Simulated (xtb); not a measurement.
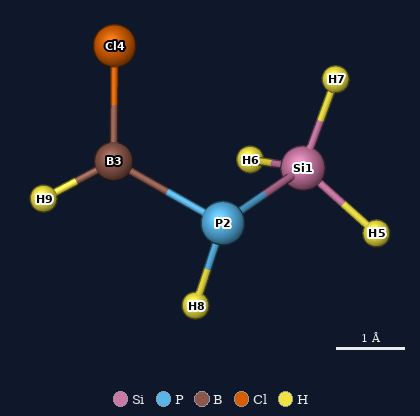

*The input geometry (ball-and-stick view, seen at a tilt; atoms are numbered from 1 in the order of the input).*

Bond lengths as drawn: B–Cl 1.71 Å, B–H 1.17 Å, B–P 1.85 Å, H–P 1.38 Å, H–Si 1.46 to 1.47 Å and P–Si 2.23 Å.

**BSiPH$_{5}$Cl: frequency calculation (part 1 of 2)**

System: BSiPH$_{5}$Cl, SMILES [SiH3]PBCl.
Method: GFN2-xTB (xtb 6.7.1 later snapshot).

The geometry was optimised with GFN2-xTB.

The program's output
```
* xtb version 6.7.1
   ID    Z sym.   atoms
    1   14 Si     1
    2   15 P      2
    3    5 B      3
    4   17 Cl     4
    5    1 H      5-9

           -------------------------------------------------
          |                Calculation Setup                |
           -------------------------------------------------

          program call               : xtb --hess -I input.inp --gfn 2 -P 1 -- start.xyz
          coordinate file            : start.xyz
          omp threads                :                     1

           -------------------------------------------------
          |                 G F N 2 - x T B                 |
           -------------------------------------------------

      * Hamiltonian:
        H0-scaling (s, p, d)           1.850000    2.230000    2.230000
        zeta-weighting                 0.500000
      * Dispersion:
        s8                             2.700000
        a1                             0.520000
        a2                             5.000000
        s9                             5.000000
      * Repulsion:
        kExp                           1.500000    1.000000
        rExp                           1.000000
      * Coulomb:
        alpha                          2.000000
        third order                    shell-resolved
        anisotropic                    true
        a3                             3.000000
        a5                             4.000000
        cn-shift                       1.200000
        cn-exp                         4.000000
        max-rad                        5.000000

          ...................................................
          :                      SETUP                      :
          :.................................................:
          :  # basis functions                  39          :
          :  # atomic orbitals                  36          :
          :  # shells                           16          :
          :  # electrons                        24          :
          :  max. iterations                   250          :
          :  Hamiltonian                  GFN2-xTB          :
          :  restarted?                      false          :
          :  GBSA solvation                  false          :
          :  PC potential                    false          :
          :  electronic temp.          300.0000000     K    :
          :  accuracy                    1.0000000          :
          :  -> integral cutoff          0.2500000E+02      :
          :  -> integral neglect         0.1000000E-07      :
          :  -> SCF convergence          0.1000000E-05 Eh   :
          :  -> wf. convergence          0.1000000E-03 e    :
          :  Broyden damping             0.4000000          :
          :  net charge                          0          :
          :  unpaired electrons                  0          :
          ...................................................

 iter      E             dE          RMSdq      gap      omega  full diag
   1    -12.3719246 -0.123719E+02  0.926E+00    4.72       0.0  T
   2    -12.5880079 -0.216083E+00  0.701E+00    2.18       1.0  T
   3    -12.6457149 -0.577071E-01  0.348E+00    3.44       1.0  T
   4    -12.6661660 -0.204510E-01  0.287E+00    2.71       1.0  T
   5    -12.6827927 -0.166268E-01  0.129E+00    2.93       1.0  T
   6    -12.6867228 -0.393005E-02  0.544E-01    3.17       1.0  T
   7    -12.6872941 -0.571338E-03  0.325E-01    3.05       1.0  T
   8    -12.6875751 -0.280993E-03  0.142E-01    3.08       1.0  T
   9    -12.6876095 -0.343432E-04  0.502E-02    3.09       1.0  T
  10    -12.6876142 -0.476143E-05  0.223E-02    3.09       1.5  T
  11    -12.6876154 -0.120837E-05  0.163E-02    3.09       2.0  T
  12    -12.6876159 -0.432997E-06  0.110E-02    3.09       3.0  T
  13    -12.6876162 -0.368705E-06  0.369E-03    3.09       9.0  T
  14    -12.6876163 -0.260568E-07  0.101E-03    3.09      33.0  T
  15    -12.6876163 -0.119159E-08  0.455E-04    3.09      73.2  T
  16    -12.6876163 -0.403920E-09  0.265E-04    3.09     125.6  T

   *** convergence criteria satisfied after 16 iterations ***

         #    Occupation            Energy/Eh            Energy/eV
      -------------------------------------------------------------
         1        2.0000           -1.0517483             -28.6195
       ...           ...                  ...                  ...
         6        2.0000           -0.4604092             -12.5284
         7        2.0000           -0.4573872             -12.4461
         8        2.0000           -0.4520960             -12.3022
         9        2.0000           -0.4478769             -12.1874
        10        2.0000           -0.4374762             -11.9043
        11        2.0000           -0.4044588             -11.0059
        12        2.0000           -0.3828189             -10.4170 (HOMO)
        13                         -0.2692708              -7.3272 (LUMO)
        14                         -0.2110326              -5.7425
        15                         -0.2073005              -5.6409
        16                         -0.2031886              -5.5290
        17                         -0.1748029              -4.7566
       ...                                ...                  ...
        36                          1.0348449              28.1596
      -------------------------------------------------------------
                  HL-Gap            0.1135481 Eh            3.0898 eV
             Fermi-level           -0.3260448 Eh           -8.8721 eV

 SCC (total)                   0 d,  0 h,  0 min,  0.007 sec
 SCC setup                      ...        0 min,  0.000 sec (  0.886%)
 Dispersion                     ...        0 min,  0.000 sec (  0.349%)
 classical contributions        ...        0 min,  0.000 sec (  0.090%)
 integral evaluation            ...        0 min,  0.001 sec ( 12.280%)
 iterations                     ...        0 min,  0.005 sec ( 64.157%)
 molecular gradient             ...        0 min,  0.002 sec ( 21.040%)
 printout                       ...        0 min,  0.000 sec (  1.016%)

         :::::::::::::::::::::::::::::::::::::::::::::::::::::
         ::                     SUMMARY                     ::
         :::::::::::::::::::::::::::::::::::::::::::::::::::::
         :: total energy             -12.611335454727 Eh    ::
         :: gradient norm              0.000042389371 Eh/a0 ::
         :: HOMO-LUMO gap              3.089800073357 eV    ::
         ::.................................................::
         :: SCC energy               -12.687610073968 Eh    ::
         :: -> isotropic ES            0.045041870791 Eh    ::
         :: -> anisotropic ES         -0.001590846880 Eh    ::
         :: -> anisotropic XC          0.000765507546 Eh    ::
         :: -> dispersion             -0.006587987658 Eh    ::
         :: repulsion energy           0.076274619241 Eh    ::
         :: add. restraining           0.000000000000 Eh    ::
         :: total charge              -0.000000000000 e     ::
         :::::::::::::::::::::::::::::::::::::::::::::::::::::

           -------------------------------------------------
          |                Numerical Hessian                |
           -------------------------------------------------
step length          :   0.00500
SCC accuracy         :   0.30000
Hessian scale factor :   1.00000
frozen atoms in %    :   0.00000    0
RMS gradient         :   0.00004
estimated CPU  time      0.00 min

writing file <hessian>, containing the non-mass-weighted Hessian matrix in atomic units (Eₕ/Bohr²).

 projected vibrational frequencies (cm⁻¹)
eigval :       -0.00    -0.00    -0.00    -0.00     0.00     0.00
eigval :       52.18    75.20   123.04   223.63   463.07   483.11
eigval :      510.53   580.97   648.12   661.52   738.46   749.06
eigval :      777.74   793.17   835.02  1031.48  2225.07  2275.12
eigval :     2288.45  2373.54  2608.26
           -------------------------------------------------
          |                Property Printout                |
           -------------------------------------------------

    * Orbital Energies and Occupations

         #    Occupation            Energy/Eh            Energy/eV
      -------------------------------------------------------------
         1        2.0000           -1.0517487             -28.6195
         2        2.0000           -0.7477050             -20.3461
         3        2.0000           -0.6402533             -17.4222
         4        2.0000           -0.5246705             -14.2770
         5        2.0000           -0.4872359             -13.2584
         6        2.0000           -0.4604097             -12.5284
         7        2.0000           -0.4573874             -12.4461
         8        2.0000           -0.4520963             -12.3022
         9        2.0000           -0.4478772             -12.1874
        10        2.0000           -0.4374767             -11.9043
        11        2.0000           -0.4044593             -11.0059
        12        2.0000           -0.3828195             -10.4170 (HOMO)
        13                         -0.2692714              -7.3272 (LUMO)
        14                         -0.2110325              -5.7425
        15                         -0.2073005              -5.6409
        16                         -0.2031882              -5.5290
        17                         -0.1748032              -4.7566
        18                         -0.1358326              -3.6962
        19                         -0.0987739              -2.6878
        20                         -0.0590673              -1.6073
        21                         -0.0359191              -0.9774
        22                          0.0032731               0.0891
        23                          0.0200422               0.5454
       ...                                ...                  ...
        36                          1.0348444              28.1595
      -------------------------------------------------------------
                  HL-Gap            0.1135481 Eh            3.0898 eV
             Fermi-level           -0.3260455 Eh           -8.8721 eV

     #   Z          covCN         q      C6AA      α(0)
     1  14          3.684     0.470    98.010    18.966
     2  15          2.985    -0.336   176.161    23.844
     3   5          2.718     0.334    16.581     6.825
     4  17          0.946    -0.242   106.833    15.813
     5   1          0.919    -0.062     4.402     3.281
     6   1          0.917    -0.057     4.270     3.232
     7   1          0.919    -0.053     4.179     3.197
     8   1          0.978     0.037     2.480     2.461
     9   1          0.938    -0.090     5.222     3.573

 Mol. C6AA /au·bohr⁶  :       2253.113684
 Mol. C8AA /au·bohr⁸  :      95339.136174
 Mol. α(0) /au        :         81.192749

Wiberg/Mayer (AO) data.
largest (>0.10) Wiberg bond orders for each atom

 ---------------------------------------------------------------------------
     #   Z sym  total        # sym  WBO       # sym  WBO       # sym  WBO
 ---------------------------------------------------------------------------
     1  14      3.618 --     7      0.883     5      0.882     6      0.882
                             2      0.871
     2  15      3.206 --     3      1.184     8      0.949     1      0.871
     3   5      3.358 --     2      1.184     4      1.117     9      0.965
     4  17      1.205 --     3      1.117
     5   1      0.996 --     1      0.882
     6   1      0.997 --     1      0.882
     7   1      0.997 --     1      0.883
     8   1      0.999 --     2      0.949
     9   1      0.992 --     3      0.965
 ---------------------------------------------------------------------------

Topologies differ in total number of bonds
Writing topology from bond orders to xtbtopo.mol

molecular dipole:
                 x           y           z       tot (Debye)
Molecule has no symmetry elements
It seems to be the C1 point group
 q only:       -0.988       0.297      -0.644
   full:       -0.820       0.094      -0.182       2.148
molecular quadrupole (traceless):
                xx          xy          yy          xz          yz          zz
 q only:       -1.501      -2.313      -0.237      -1.200      -3.147       1.737
  q+dip:       -0.689      -1.726      -1.436      -2.072      -2.881       2.125
   full:       -0.334      -1.922      -1.210      -1.476      -3.296       1.544
```

Timing: the xtb run behind this (9 atoms in its input) took 0.29 s on one thread of Arm Neoverse V1. The command was `xtb --hess -I input.inp --gfn 2 -P 1 -- start.xyz > run.log`. The host was shared with other jobs, which can slow a run.
